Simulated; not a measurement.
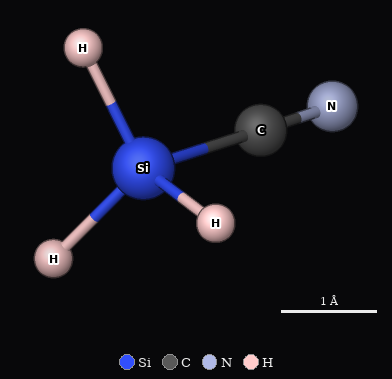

The structure (ball-and-stick view, seen at a tilt). Bond lengths as drawn: C–N 1.15 Å, C–Si 1.87 Å and H–Si 1.46 Å.

## CH3NSi: single-point calculation

System: CH3NSi.
Method: PBEsol/def2-SVP, RKS, dispersion D3(BJ)-ATM.

### Input
```yaml
crystal:
  periodic: [false, false, false]
  atoms:
    - {symbol: Si, position_ang: [-0.005910, 0.005310, -0.607820]}
    - {symbol: C, position_ang: [0.007280, -0.009780, 1.257730]}
    - {symbol: N, position_ang: [0.023780, -0.021100, 2.402800]}
    - {symbol: H, position_ang: [1.395010, 0.016460, -1.024950]}
    - {symbol: H, position_ang: [-0.715770, 1.218710, -1.003950]}
    - {symbol: H, position_ang: [-0.704390, -1.209600, -1.023800]}
basis:
  gaussian:
    orbitals: def2-SVP
    ghost_atoms: [{symbol: Si, position_ang: [1.256970, -7.255110, 3.401030]}, {symbol: C, position_ang: [1.166080, -5.720860, 4.458640]}, {symbol: N, position_ang: [1.103400, -4.776400, 5.103340]}, {symbol: H, position_ang: [-0.013410, -7.329880, 2.681850]}, {symbol: H, position_ang: [1.445760, -8.375910, 4.318270]}, {symbol: H, position_ang: [2.397410, -7.070060, 2.505450]}]
hamiltonian: {xc: {name: PBEsol}, dispersion: d3bjatm}
```

Hardware: 1 thread of Intel Xeon @ 2.50GHz (Skylake/Cascade Lake), 189 GiB of memory available, shared host.

Launch command:
```bash
dft run run.yaml --threads 1 --pin off --max-ram 2610MiB --events-out events.jsonl --progress --plain --runs-dir runs
```

### Output
```
Functional definition: PBEsol
  name "PBEsol"
  exchange = pbesol_x
  correlation = pbesol_c
1175 factors; their error is unknown
mean field evaluation 1: about -10412.0543 eV, gradient 3.9e1 eV
mean field evaluation 2: about -10399.3033 eV, gradient 7.9e1 eV
mean field evaluation 4: about -10415.8079 eV, gradient 4.2e0 eV
mean field evaluation 8: about -10415.8630 eV, gradient 4.5e-2 eV
mean field -10415.81518545 eV, -382.7741479723 hartree, gradient 5.9e-5 eV, S^2 0.000000; 0 other end points of the search recorded, 0 dependent functions left out
reference -10415.81521178 eV, -382.7741489398 hartree; 15, 15 occupied and 107, 107 virtual orbitals, 1175 factors
Total energy: -10415.85300903 eV, -382.7755379630 hartree
```

### Key numbers

| quantity | value |
| --- | --- |
| outcome | converged |
| total energy | −382.775538 hartree |
| SCF energy | −382.774149 hartree |
| dispersion energy | −0.001389 hartree |
| basis functions | 122 |
| SCF solution under orbital rotations | stable |
| wall time | 5.5 s (CPU time 3.6 s; the host was busy) |
| peak memory | 0.14 GiB |
